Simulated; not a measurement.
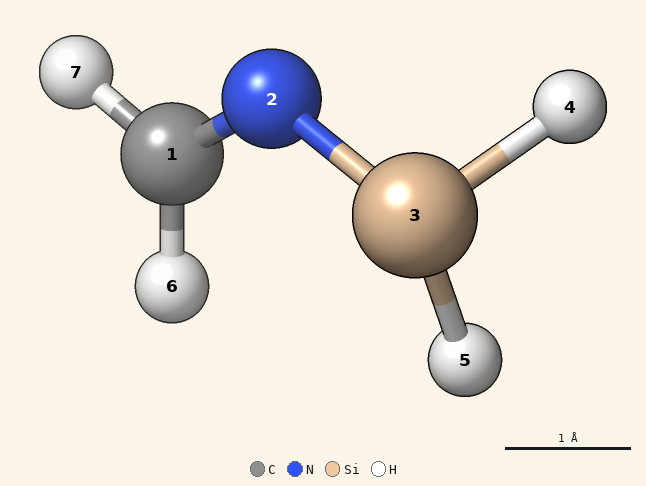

The atoms are numbered. State: charge −1, singlet. The computed structure is the end point of a PBE-D4/def2-SVPD optimisation. No frequency run is at hand to confirm it as a minimum.

### How are the neighbours of atom 1 arranged?

C1 has 3 neighbours (N2 at 1.28, H6 at 1.13, H7 at 1.12 Å); the arrangement is trigonal planar.

### Describe the coordination of atom 3.

Si3 has 3 neighbours (N2 at 1.82, H4 at 1.55, H5 at 1.57 Å); the arrangement is trigonal pyramidal.

### What is the geometry at N2?

N2 has 2 neighbours (C1 at 1.28, Si3 at 1.82 Å); the arrangement is bent.

Timing: the calculation behind this (7 atoms in its input) took 19 s of wall time on 2 threads of Arm Neoverse V2. The host was shared, so the time is rough. The program was a development build.
